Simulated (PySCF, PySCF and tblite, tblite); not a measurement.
# C9H12O: conformers and averaged spectra

Aim: find the conformers of C9H12O (`CC(=O)CC1=CCC=CC1`), weigh them, and average their properties.

Programs: PySCF 2.14.0 with density-fitted response routines of our own, and tblite 0.8.0. All values are computed, except where a source is named. Atoms count from 0 throughout.

## (1) The starting structure

22 atoms, charge 0, multiplicity 1; geometry from: MMFF94s geometry.

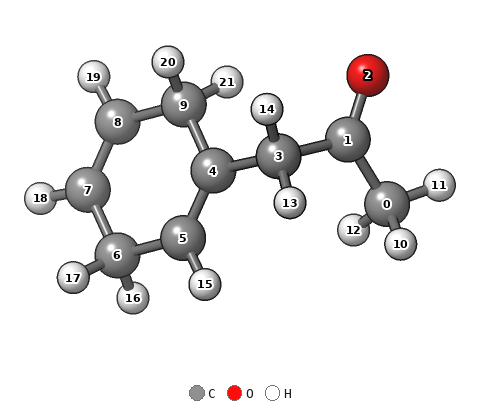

The starting geometry (carbon grey, oxygen red, hydrogen white), atoms numbered.

## (2) GFN2-xTB relaxation, conformer 1

Job settings and geometry (Å):

```
{"job": {"xc": "GFN2-xTB", "basis": "xTB", "kind": "relax"}, "charge": 0, "multiplicity": 1}
C     -2.675800     0.752800    -0.891700
C     -2.285100    -0.552600    -0.281300
O     -2.589000    -1.635000    -0.781200
C     -1.428300    -0.490700     0.976200
C      0.011700    -0.220500     0.650700
C      0.601500     0.948700     0.958200
C      2.046500     1.270500     0.657600
C      2.785000     0.155000    -0.016300
C      2.208200    -1.022700    -0.336700
C      0.758500    -1.340600    -0.045300
H     -3.180300     1.378200    -0.143000
H     -3.392100     0.570700    -1.706100
H     -1.809000     1.267400    -1.277500
H     -1.845600     0.262100     1.648500
H     -1.517400    -1.444400     1.517900
H      0.044200     1.731500     1.481700
H      2.087700     2.162700     0.029700
H      2.556500     1.500300     1.600400
H      3.825000     0.320000    -0.253300
H      2.793300    -1.789100    -0.825500
H      0.723600    -2.231000     0.582500
H      0.270300    -1.573900    -0.998800
```

The run is started by

```console
OMP_NUM_THREADS=1 python ens_run.py task.json out
```

One launch serves the whole session.

Standard output:

```text
step      E/eV     max force
  0    -800.21884    2.046
  1    -800.25303    2.413
  2    -800.31322    0.330
  3    -800.32017    0.293
  4    -800.33096    0.194
  5    -800.33454    0.134
  6    -800.33687    0.113
  7    -800.33959    0.175
  8    -800.34130    0.131
  9    -800.34224    0.063
 10    -800.34285    0.050
 11    -800.34360    0.062
 12    -800.34429    0.060
 13    -800.34485    0.052
 14    -800.34530    0.054
 15    -800.34578    0.050
 16    -800.34636    0.065
 17    -800.34701    0.064
 18    -800.34767    0.056
 19    -800.34822    0.050
 20    -800.34864    0.044
 21    -800.34895    0.037
 22    -800.34895    0.037
 23    -800.34909    0.032
 24    -800.34941    0.050
 25    -800.34954    0.041
 26    -800.34972    0.050
 27    -800.34998    0.053
 28    -800.35010    0.037
 29    -800.35024    0.040
 30    -800.35045    0.052
 31    -800.35064    0.043
 32    -800.35087    0.043
 33    -800.35111    0.045
 34    -800.35141    0.066
 35    -800.35174    0.060
 36    -800.35207    0.039
 37    -800.35239    0.041
 38    -800.35273    0.048
 39    -800.35313    0.056
 40    -800.35360    0.049
 41    -800.35411    0.049
 42    -800.35471    0.059
 43    -800.35547    0.087
 44    -800.35631    0.089
 45    -800.35698    0.057
 46    -800.35742    0.052
 47    -800.35778    0.047
 48    -800.35815    0.048
 49    -800.35856    0.064
 50    -800.35898    0.059
 51    -800.35937    0.036
 52    -800.35971    0.035
 53    -800.35995    0.037
 54    -800.36023    0.039
 55    -800.36041    0.030
 56    -800.36055    0.021
 57    -800.36065    0.022
 58    -800.36078    0.040
 59    -800.36094    0.053
 60    -800.36115    0.046
 61    -800.36136    0.029
 62    -800.36149    0.032
 63    -800.36160    0.031
 64    -800.36177    0.038
 65    -800.36201    0.035
 66    -800.36224    0.034
 67    -800.36241    0.025
 68    -800.36253    0.028
 69    -800.36265    0.027
 70    -800.36278    0.029
 71    -800.36293    0.025
 72    -800.36305    0.025
 73    -800.36317    0.025
 74    -800.36328    0.025
 75    -800.36336    0.023
 76    -800.36342    0.019
 77    -800.36348    0.023
 78    -800.36353    0.019
 79    -800.36358    0.015
 80    -800.36362    0.012
 81    -800.36365    0.013
 82    -800.36368    0.017
 83    -800.36373    0.018
 84    -800.36377    0.016
 85    -800.36381    0.016
 86    -800.36385    0.014
 87    -800.36388    0.014
 88    -800.36391    0.014
 89    -800.36395    0.016
 90    -800.36399    0.018
 91    -800.36405    0.021
 92    -800.36410    0.016
 93    -800.36415    0.016
 94    -800.36420    0.020
 95    -800.36426    0.022
 96    -800.36436    0.028
 97    -800.36450    0.035
 98    -800.36465    0.038
 99    -800.36483    0.044
100    -800.36507    0.047
101    -800.36535    0.041
102    -800.36562    0.042
103    -800.36592    0.058
104    -800.36630    0.066
105    -800.36673    0.059
106    -800.36703    0.087
107    -800.36731    0.059
108    -800.36748    0.033
109    -800.36770    0.052
110    -800.36790    0.059
111    -800.36826    0.058
112    -800.36853    0.043
113    -800.36879    0.054
114    -800.36891    0.043
115    -800.36911    0.047
116    -800.36929    0.046
117    -800.36949    0.052
118    -800.36962    0.033
119    -800.36974    0.029
120    -800.36981    0.017
121    -800.36986    0.018
122    -800.36993    0.023
123    -800.36998    0.026
124    -800.37001    0.016
125    -800.37003    0.010
126    -800.37005    0.013
127    -800.37007    0.021
128    -800.37009    0.020
129    -800.37011    0.011
130    -800.37013    0.009
131    -800.37014    0.008
132    -800.37015    0.008
133    -800.37016    0.006
134    -800.37016    0.006
135    -800.37017    0.005
136    -800.37017    0.005
137    -800.37018    0.003
```

Relaxing gained 0.151 eV and moved the atoms by 0.28 Å on average (rms).

**GFN2-xTB relaxation, conformer 2**

Job settings and geometry (Å):

```
{"job": {"xc": "GFN2-xTB", "basis": "xTB", "kind": "relax"}, "charge": 0, "multiplicity": 1}
C     -2.819000     0.229000    -0.542000
C     -2.276500    -0.463000     0.662000
O     -2.735600    -1.541700     1.061800
C     -1.094700     0.190500     1.372900
C      0.171100     0.075400     0.579400
C      0.905600    -1.051400     0.562100
C      2.188100    -1.211900    -0.214700
C      2.584700     0.013800    -0.982500
C      1.865300     1.139400    -0.980200
C      0.583400     1.309500    -0.195900
H     -2.955600     1.295100    -0.332000
H     -3.811800    -0.189700    -0.784400
H     -2.161600     0.091400    -1.380900
H     -1.340700     1.225000     1.602100
H     -0.970200    -0.302900     2.354600
H      0.584100    -1.915900     1.151100
H      2.996300    -1.464400     0.488200
H      2.072800    -2.060100    -0.905900
H      3.491500    -0.044800    -1.566200
H      2.205100     1.997000    -1.556800
H     -0.212200     1.595500    -0.894700
H      0.719500     2.146400     0.501300
```

Standard output:

```text
step      E/eV     max force
  0    -800.17377    2.523
  1    -800.20548    3.077
  2    -800.26935    0.349
  3    -800.27588    0.295
  4    -800.28556    0.222
  5    -800.28858    0.138
  6    -800.29023    0.086
  7    -800.29183    0.129
  8    -800.29303    0.112
  9    -800.29376    0.049
 10    -800.29433    0.054
 11    -800.29503    0.089
 12    -800.29575    0.082
 13    -800.29631    0.057
 14    -800.29677    0.056
 15    -800.29727    0.074
 16    -800.29790    0.094
 17    -800.29861    0.074
 18    -800.29928    0.058
 19    -800.29978    0.052
 20    -800.30015    0.061
 21    -800.30047    0.051
 22    -800.30080    0.056
 23    -800.30115    0.065
 24    -800.30150    0.055
 25    -800.30178    0.034
 26    -800.30178    0.034
 27    -800.30188    0.039
 28    -800.30207    0.025
 29    -800.30217    0.028
 30    -800.30230    0.024
 31    -800.30242    0.025
 32    -800.30256    0.033
 33    -800.30271    0.036
 34    -800.30289    0.035
 35    -800.30306    0.039
 36    -800.30324    0.031
 37    -800.30337    0.036
 38    -800.30349    0.035
 39    -800.30361    0.027
 40    -800.30376    0.031
 41    -800.30392    0.036
 42    -800.30408    0.033
 43    -800.30424    0.029
 44    -800.30440    0.030
 45    -800.30456    0.029
 46    -800.30474    0.039
 47    -800.30495    0.043
 48    -800.30515    0.039
 49    -800.30534    0.036
 50    -800.30555    0.038
 51    -800.30579    0.041
 52    -800.30605    0.044
 53    -800.30627    0.031
 54    -800.30640    0.027
 55    -800.30650    0.025
 56    -800.30661    0.031
 57    -800.30675    0.035
 58    -800.30690    0.029
 59    -800.30705    0.025
 60    -800.30717    0.028
 61    -800.30728    0.027
 62    -800.30741    0.030
 63    -800.30755    0.023
 64    -800.30772    0.029
 65    -800.30791    0.034
 66    -800.30812    0.035
 67    -800.30829    0.031
 68    -800.30843    0.028
 69    -800.30856    0.033
 70    -800.30872    0.040
 71    -800.30894    0.043
 72    -800.30918    0.040
 73    -800.30941    0.035
 74    -800.30962    0.028
 75    -800.30982    0.039
 76    -800.31003    0.038
 77    -800.31026    0.031
 78    -800.31048    0.033
 79    -800.31066    0.037
 80    -800.31081    0.039
 81    -800.31099    0.034
 82    -800.31122    0.031
 83    -800.31146    0.042
 84    -800.31171    0.050
 85    -800.31207    0.041
 86    -800.31244    0.040
 87    -800.31277    0.034
 88    -800.31301    0.044
 89    -800.31323    0.041
 90    -800.31342    0.038
 91    -800.31359    0.026
 92    -800.31370    0.038
 93    -800.31377    0.032
 94    -800.31383    0.051
 95    -800.31390    0.015
 96    -800.31396    0.021
 97    -800.31404    0.031
 98    -800.31411    0.025
 99    -800.31419    0.021
100    -800.31426    0.020
101    -800.31432    0.020
102    -800.31435    0.016
103    -800.31437    0.010
104    -800.31439    0.010
105    -800.31440    0.008
106    -800.31440    0.005
107    -800.31441    0.004
```

The energy fell by 0.141 eV, and the atoms moved 0.24 Å (root mean square).

## (3) GFN2-xTB relaxation, conformer 3

Job settings and geometry (Å):

```
{"job": {"xc": "GFN2-xTB", "basis": "xTB", "kind": "relax"}, "charge": 0, "multiplicity": 1}
C      3.166100    -0.259900     0.889000
C      2.122000     0.764000     0.462600
O      1.965400     1.789100     1.123600
C      1.318900     0.448100    -0.786600
C     -0.132200     0.190700    -0.445600
C     -1.095800     1.081300    -0.779600
C     -2.552700     0.884800    -0.497900
C     -2.857400    -0.427200     0.166400
C     -1.916400    -1.333700     0.487600
C     -0.459900    -1.119600     0.235500
H      2.671200    -1.221400     1.071100
H      3.643400     0.068300     1.812500
H      3.906100    -0.354800     0.114900
H      1.449600     1.282000    -1.471700
H      1.743300    -0.425000    -1.280300
H     -0.829000     2.018900    -1.251700
H     -2.904300     1.697700     0.154300
H     -3.108200     0.939100    -1.437800
H     -3.907700    -0.639000     0.385000
H     -2.205400    -2.260700     0.970600
H     -0.094600    -1.939400    -0.384900
H      0.067200    -1.164300     1.193900
```

Standard output:

```text
step      E/eV     max force
  0    -800.15728    1.939
  1    -800.19039    2.397
  2    -800.25500    0.363
  3    -800.26170    0.295
  4    -800.27256    0.209
  5    -800.27782    0.130
  6    -800.28052    0.104
  7    -800.28247    0.133
  8    -800.28375    0.084
  9    -800.28476    0.061
 10    -800.28551    0.047
 11    -800.28600    0.057
 12    -800.28659    0.048
 13    -800.28717    0.051
 14    -800.28763    0.046
 15    -800.28796    0.039
 16    -800.28796    0.039
 17    -800.28812    0.037
 18    -800.28854    0.059
 19    -800.28865    0.044
 20    -800.28877    0.045
 21    -800.28906    0.046
 22    -800.28918    0.039
 23    -800.28933    0.040
 24    -800.28955    0.038
 25    -800.28971    0.037
 26    -800.28991    0.037
 27    -800.29007    0.037
 28    -800.29021    0.031
 29    -800.29037    0.031
 30    -800.29056    0.036
 31    -800.29072    0.028
 32    -800.29085    0.021
 33    -800.29094    0.019
 34    -800.29101    0.020
 35    -800.29107    0.019
 36    -800.29115    0.020
 37    -800.29124    0.024
 38    -800.29133    0.023
 39    -800.29142    0.029
 40    -800.29150    0.028
 41    -800.29158    0.021
 42    -800.29167    0.021
 43    -800.29175    0.019
 44    -800.29182    0.022
 45    -800.29187    0.020
 46    -800.29193    0.017
 47    -800.29199    0.019
 48    -800.29204    0.017
 49    -800.29207    0.012
 50    -800.29209    0.010
 51    -800.29211    0.013
 52    -800.29214    0.014
 53    -800.29217    0.012
 54    -800.29221    0.012
 55    -800.29224    0.012
 56    -800.29227    0.012
 57    -800.29231    0.015
 58    -800.29235    0.017
 59    -800.29241    0.018
 60    -800.29247    0.017
 61    -800.29251    0.016
 62    -800.29256    0.016
 63    -800.29261    0.019
 64    -800.29266    0.016
 65    -800.29270    0.015
 66    -800.29273    0.014
 67    -800.29276    0.015
 68    -800.29280    0.019
 69    -800.29285    0.019
 70    -800.29291    0.018
 71    -800.29297    0.018
 72    -800.29305    0.023
 73    -800.29314    0.025
 74    -800.29322    0.019
 75    -800.29327    0.017
 76    -800.29331    0.015
 77    -800.29335    0.020
 78    -800.29340    0.023
 79    -800.29343    0.015
 80    -800.29345    0.012
 81    -800.29346    0.009
 82    -800.29347    0.010
 83    -800.29348    0.009
 84    -800.29349    0.010
 85    -800.29350    0.011
 86    -800.29351    0.007
 87    -800.29352    0.009
 88    -800.29354    0.011
 89    -800.29355    0.011
 90    -800.29356    0.012
 91    -800.29358    0.010
 92    -800.29360    0.012
 93    -800.29362    0.011
 94    -800.29365    0.012
 95    -800.29367    0.013
 96    -800.29369    0.014
 97    -800.29373    0.016
 98    -800.29378    0.019
 99    -800.29383    0.021
100    -800.29389    0.019
101    -800.29395    0.020
102    -800.29401    0.018
103    -800.29407    0.017
104    -800.29414    0.019
105    -800.29421    0.022
106    -800.29430    0.024
107    -800.29439    0.019
108    -800.29447    0.020
109    -800.29454    0.021
110    -800.29461    0.022
111    -800.29469    0.019
112    -800.29476    0.022
113    -800.29483    0.023
114    -800.29487    0.015
115    -800.29492    0.015
116    -800.29495    0.014
117    -800.29496    0.011
118    -800.29497    0.007
119    -800.29498    0.005
120    -800.29499    0.007
121    -800.29499    0.006
122    -800.29499    0.003
```

The energy fell by 0.138 eV, and the atoms moved 0.16 Å (root mean square).

## (4) Shieldings, conformer 1: PBE0/6-31G*

Job settings and geometry (Å):

```
{"job": {"xc": "PBE0", "basis": "6-31G*", "kind": "nmr", "pop": true}, "charge": 0, "multiplicity": 1}
C     -2.613436     0.830536    -0.839797
C     -2.151859    -0.524095    -0.374761
O     -2.279083    -1.526719    -1.030344
C     -1.451350    -0.519796     0.972259
C      0.011690    -0.256315     0.707940
C      0.562921     0.931599     0.908550
C      1.999768     1.240414     0.624753
C      2.662293     0.162189    -0.174246
C      2.116847    -1.022243    -0.382777
C      0.781694    -1.421762     0.161148
H     -3.418826     1.178380    -0.195443
H     -2.970502     0.778404    -1.864792
H     -1.790273     1.537571    -0.767808
H     -1.867610     0.253141     1.616885
H     -1.567417    -1.500072     1.437596
H     -0.023067     1.750862     1.305896
H      2.069211     2.194023     0.088498
H      2.540697     1.380890     1.570163
H      3.632759     0.405881    -0.583798
H      2.631239    -1.772737    -0.966632
H      0.922031    -2.168481     0.953964
H      0.191861    -1.912286    -0.620731
```

Standard output:

```text
coarse grid: 18304 points
cycle   1  E = -424.7945850346  dE =  1.571e+00  |g| = 8.411e-01  |ddm| = 4.415e+00
cycle   2  E = -424.4643102041  dE =  3.303e-01  |g| = 1.550e+00  |ddm| = 2.297e+00
cycle   3  E = -424.9415459169  dE = -4.772e-01  |g| = 2.163e-01  |ddm| = 1.670e+00
cycle   4  E = -424.9525607391  dE = -1.101e-02  |g| = 5.247e-02  |ddm| = 2.777e-01
cycle   5  E = -424.9531722821  dE = -6.115e-04  |g| = 1.426e-02  |ddm| = 7.028e-02
cycle   6  E = -424.9532146267  dE = -4.234e-05  |g| = 5.587e-03  |ddm| = 1.897e-02
cycle   7  E = -424.9532213367  dE = -6.710e-06  |g| = 1.885e-03  |ddm| = 6.023e-03
final grid: 176544 points
cycle   8  E = -424.8651975424  dE = -2.895e-05  |g| = 1.303e-02  |ddm| = 3.102e-02
cycle   9  E = -424.8651279485  dE =  6.959e-05  |g| = 2.273e-02  |ddm| = 3.163e-02
cycle  10  E = -424.8652355616  dE = -1.076e-04  |g| = 3.051e-03  |ddm| = 2.036e-02
cycle  11  E = -424.8652376000  dE = -2.038e-06  |g| = 2.973e-04  |ddm| = 3.038e-03
cycle  12  E = -424.8652376152  dE = -1.523e-08  |g| = 1.625e-04  |ddm| = 5.002e-04
cycle  13  E = -424.8652376215  dE = -6.289e-09  |g| = 5.543e-05  |ddm| = 2.049e-04
cycle  14  E = -424.8652376223  dE = -7.373e-10  |g| = 1.626e-05  |ddm| = 7.090e-05
converged SCF energy = -424.8652376223

GIAO shielding tensors (ppm)
atom      isotropic    diamagn.    paramagn.     s11        s22        s33       span
  0 C      170.109     254.652     -84.542    148.422    162.965    198.940     50.518
  1 C        2.231     245.807    -243.576    -68.070    -38.582    113.345    181.415
  2 O     -274.550     397.835    -672.385   -828.217   -337.821    342.388   1170.605
  3 C      143.398     253.886    -110.487    125.304    147.034    157.858     32.554
  4 C       69.368     251.484    -182.116    -29.958     71.192    166.871    196.829
  5 C       76.418     258.884    -182.466    -13.967     84.701    158.520    172.486
  6 C      166.923     249.711     -82.788    149.767    174.579    176.424     26.657
  7 C       77.366     251.914    -174.548    -22.651     82.111    172.639    195.290
  8 C       75.640     252.279    -176.638    -23.985     80.651    170.255    194.239
  9 C      167.617     252.781     -85.164    149.655    173.617    179.578     29.923
 10 H       30.531      29.646       0.885     27.432     29.899     34.263      6.831
 11 H       30.872      30.067       0.806     27.656     29.038     35.922      8.266
 12 H       29.506      32.459      -2.954     25.110     30.712     32.695      7.585
 13 H       29.045      32.820      -3.776     27.259     28.808     31.067      3.808
 14 H       29.726      31.872      -2.146     27.397     28.601     33.180      5.783
 15 H       26.575      33.728      -7.153     24.238     25.955     29.532      5.293
 16 H       29.765      30.634      -0.869     25.444     28.910     34.941      9.498
 17 H       29.504      28.935       0.569     25.781     27.587     35.144      9.362
 18 H       26.623      27.765      -1.142     24.436     26.942     28.491      4.055
 19 H       26.569      28.334      -1.765     24.226     27.089     28.391      4.165
 20 H       29.848      30.805      -0.958     25.904     28.259     35.380      9.477
 21 H       29.443      33.099      -3.656     24.058     30.419     33.853      9.795
```

Wall time 2 min (1 thread of Intel Xeon at 2.50GHz, shared host); peak memory 0.82 GiB.

This run: HOMO -6.36 eV, LUMO -0.28 eV; dipole 2.62 D.

The fields below are evaluated on a grid from the run's orbitals.

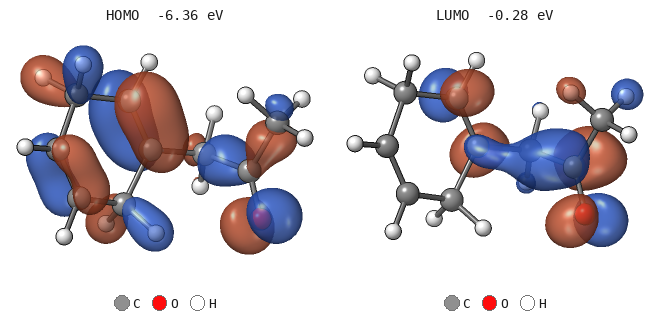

PBE0/6-31G* orbitals near the gap, drawn at the value that encloses 70 % of each; the two colours are the two signs.

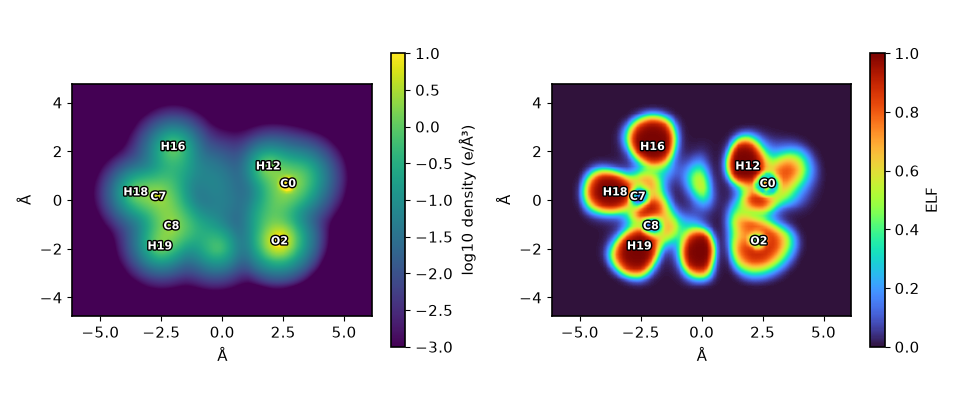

Density (left) and ELF (right) in a plane through or near 8 of the atoms.

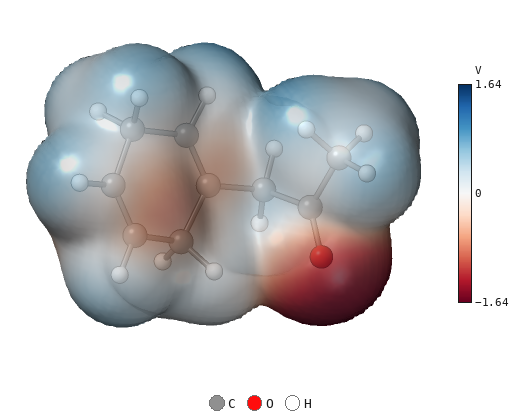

Electrostatic potential on the surface of density 0.002 e/bohr³; red is low, blue high. It runs from -1.64 V near O2 to 0.95 V near H10.

(Part 1 of 2 ends here.)
